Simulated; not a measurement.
# Band structures of GeS and SnS

GeS and SnS in single layers of one structure, both computed with PBE. They differ in one element alone, Ge and Sn, which stand in one column of the periodic table. Each panel has its zero at its own valence-band top.

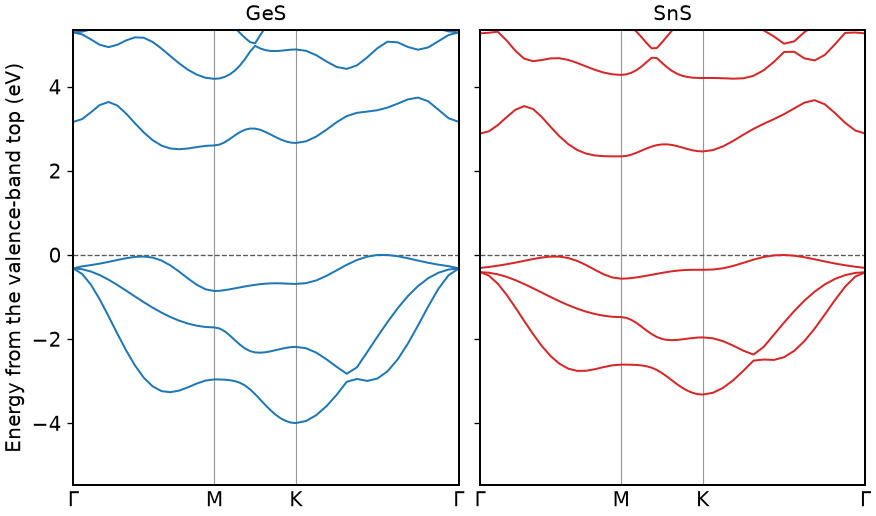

```
compound  a (Å)  gap on the path (eV)      kind                                     valence top                               conduction bottom
     GeS   3.47                  2.51  indirect  between Γ and K (about 44 % of the way from Γ)  between M and Γ (about 25 % of the way from M)
     SnS   3.72                  2.35  indirect  between K and Γ (about 50 % of the way from K)                                               M
```

From GeS to SnS the gap falls, from 2.51 to 2.35 eV. Both gaps are indirect on this path. Spin–orbit coupling is left out, which matters most for the heaviest of them.

Measured cost of the runs behind these results (SCF, bands and DOS, PBE-D3(BJ), 2 atoms, cutoff 420 eV), on shared hosts:

| formula | k-mesh | hardware | wall time |
| --- | --- | --- | --- |
| GeS | 18×18×1 | 2 threads of Arm Neoverse V1 | 10 s |
| SnS | 12×12×1 | 2 threads of Arm Neoverse N1 | 30 s |
